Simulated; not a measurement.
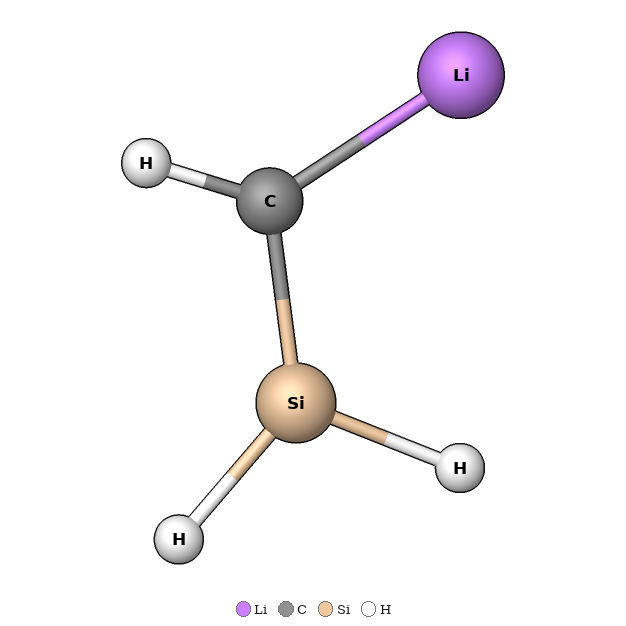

Computed geometry: PBE0-D4/def2-TZVP optimisation. No frequency run is at hand to confirm it as a minimum. Level of theory: RKS PBE0-D4/def2-TZVPP.

Computed properties:

The species is CH3LiSi.
- HOMO energy (Kohn–Sham orbital): −5.35 eV
- LUMO energy (Kohn–Sham orbital): −1.05 eV
- HOMO–LUMO gap: 4.30 eV

The PBE0-D4/def2-TZVPP run behind this (6 atoms in its input) took 1.1 s (wall time) on 2 threads of Arm Neoverse V2. The host was shared with other jobs. The program was a development build.
